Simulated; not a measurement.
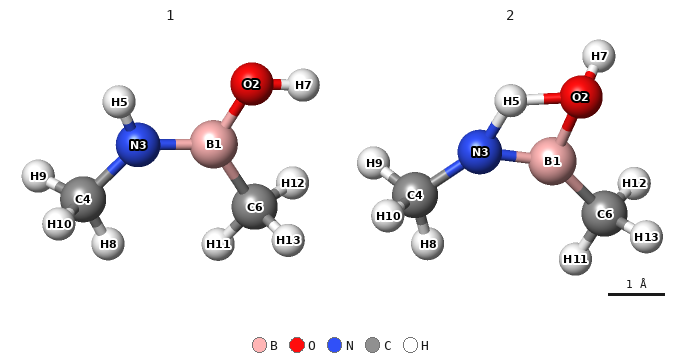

Two geometries of C$_{2}$H$_{8}$BNO (started from a transition state, displaced along its imaginary mode), drawn at one scale. One is the start of a relaxation, the other its converged end. Style: ball-and-stick. Shown at a tilt.

These are results of RKS PBE0-D4/def2-TZVP, not measurements. (force threshold 0.005 eV/Å; at most 200 steps)

### Which of the two is the end point?

Structure 1 is the relaxed one. Over 16 geometry steps the energy falls by 56.1 kcal/mol. Largest force component: 1.9 eV/Å at the start, 0.0027 eV/Å at the end. The atom that moves furthest after the best rigid fit is H7 (0.96 Å). Largest moves by element: H 0.96 Å, O 0.40 Å, B 0.31 Å, C 0.22 Å, N 0.14 Å. Near-neighbour distances that change, for instance: O2–H5 1.279 → 2.458 Å, B1–H5 1.600 → 2.059 Å, N3–H5 1.227 → 1.008 Å, B1–O2 1.497 → 1.383 Å. Among the angles between lasting bonds that change: B1–N3–H5 76.1° → 116.3°, C4–N3–H5 151.8° → 114.5°, O2–B1–N3 96.7° → 114.9°. Among other motions, groups turn about B1–O2 by about 70°. The run took 24 s on 8 threads of Arm Neoverse V2, on a shared host.
